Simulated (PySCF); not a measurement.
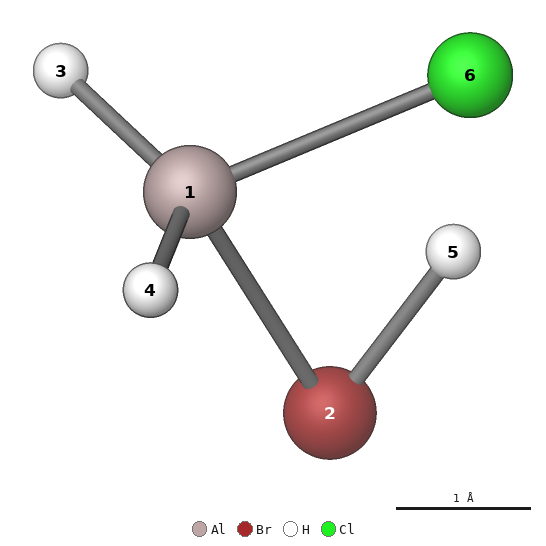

The view is orthographic, and the bar gives the scale. Computed geometry: PBE0-D4/def2-TZVP saddle-point search.

Reconstruct the coordinates (Å) as seen: x to the right, y up, z towards the viewer, origin at the mean of the atomic positions.

```xyz
6
AlBrClH3
Al  -0.64   0.18   0.33
Br   0.41  -1.48  -1.24
H   -1.62   1.09  -0.51
H   -0.94  -0.56   1.69
H    1.33  -0.27  -0.61
Cl   1.46   1.05   0.34
```

The run behind this (6 atoms in its input) needed 15 s on 4 threads of AMD EPYC 9B45. The host was shared with other jobs, which can slow a run.
